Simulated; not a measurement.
# H4OSSi···HF: what the fields show

```xyz
9

Si   -0.9479   -0.4064    0.3627
F     1.3422    1.2348   -1.4976
H    -1.7331   -0.9309   -0.7801
H    -1.5259   -0.8003    1.6630
O    -0.7991    1.2153    0.3859
H     1.4470    0.3763   -1.1185
S     0.9629   -1.3848    0.0764
H    -0.2491    1.6067   -0.3050
H     1.5030   -0.9109    1.2132
```

The product side of a reaction path; geometry: PBE0-D4/def2-TZVP.

Computed with RKS PBE0-D4/def2-TZVPP.

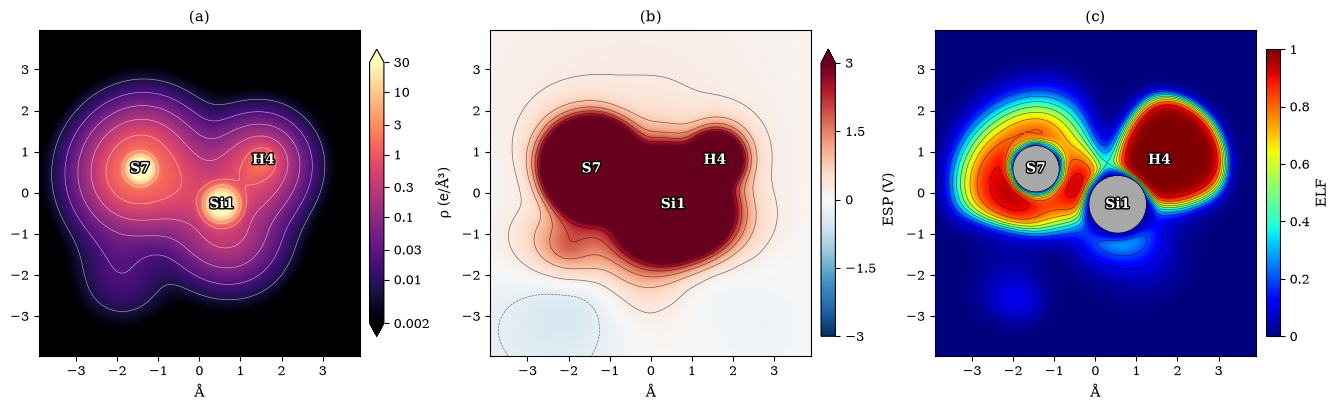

Figure 1. (a) total electron density; (b) electrostatic potential; (c) ELF on the plane of atoms H4, Si1 and S7. Grey discs cover the atomic cores in the ELF map.

What does the map show?

- The plane passes through Si, H and S nuclei.
- Si–S (2.17 Å): ρ at the midpoint is about 0.8 e/Å³; the ELF peaks at about 0.90 between the atoms; a shared electron pair.
- Si–H (1.48 Å): the density is about 0.84 e/Å³ at the midpoint; the ELF climbs to about 1 towards the hydrogen, as it does in any bond to H.
- The ELF also peaks beside S7, away from the bonds: lone-pair regions.
- Outside the dense part of the complex the potential is most negative (−0.5 V) near F2, which lies off the plane.

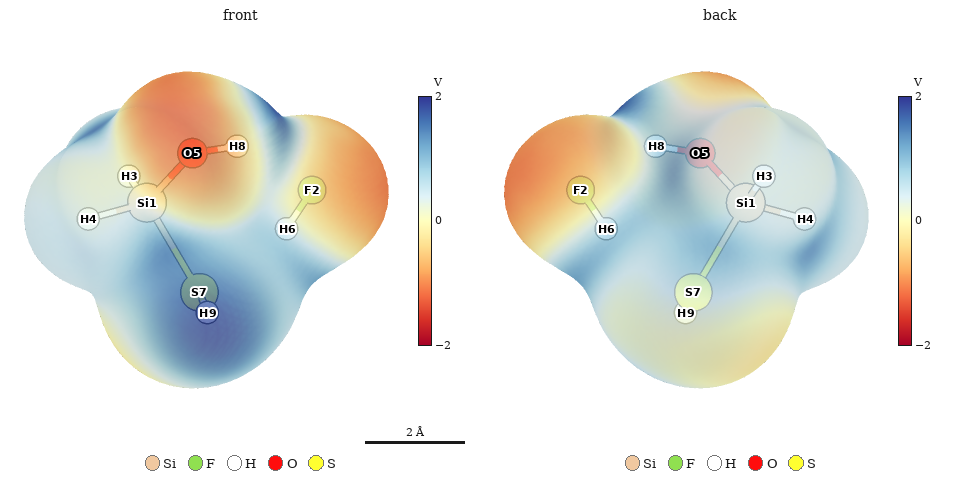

Figure 2. The electrostatic potential painted on the density surface at 0.002 e/bohr³, seen from the front and from behind; the colour scale runs from red (negative) to blue (positive).

Describe the electrostatic potential map.

The most negative region (about −1.2 V) lies over O5, the most positive (about +1.8 V) over H9. O5 is a likely acceptor of a hydrogen bond.

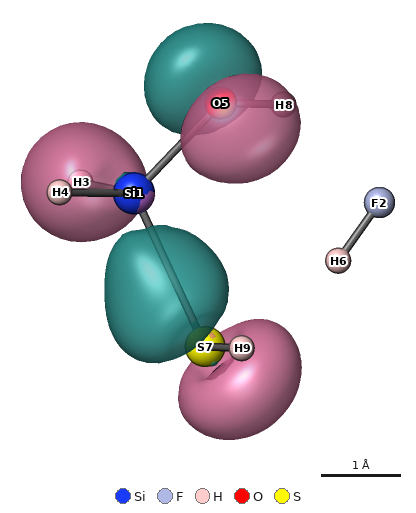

Figure 3. The HOMO−1 at ±0.15 Å⁻³ᐟ² (teal and pink are the two phases), seen at a tilt.

What is the character of this orbital?

Its weight (Hirshfeld) is mainly on O5 (about 35 %), S7 (about 30 %), Si1 (about 15 %) and H3 (about 15 %). Its energy is −9.21 eV.

Cost: the PBE0-D4/def2-TZVPP run behind this (9 atoms in its input) needed 4.8 s of wall time on 4 threads of Intel Xeon at 2.5 GHz. Launch command: `dft run in.yaml --threads 4 --pin off --events-out ev --progress --plain --max-ram 9574MiB`. The host was shared, and the program was a development build.
